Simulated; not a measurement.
# NaLuS₂: zone-centre modes as displacements

NaLuS₂, tetragonal, space group P4̄m2 (No. 115), a = 4.140 Å and c = 6.531 Å. The arrows show how the atoms move in one of the vibrations at the zone centre; half a period later all arrows turn round. Modes computed with PBEsol by linear response, at the computed lattice constants.

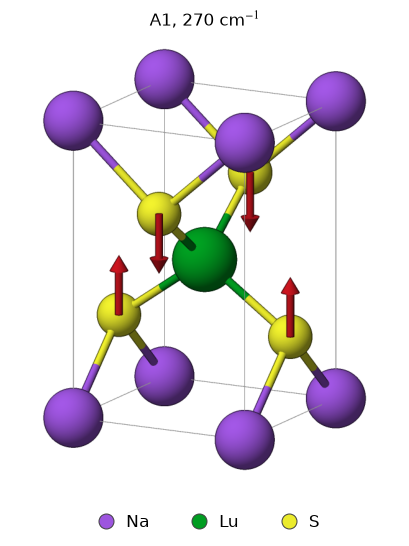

The A1 mode at 270 cm⁻¹: only S atoms move. It absorbs no infrared light.

This is a hypothetical crystal: its structure was drawn up for calculations, not measured.

Run time: 2.5 min on 2 threads of Intel Xeon Platinum 8259CL at 2.50GHz (Skylake/Cascade Lake), shared host (DFPT phonons, PBEsol, NaLuS2, 4 atoms, k-mesh 6×6×4, cutoff 420 eV).
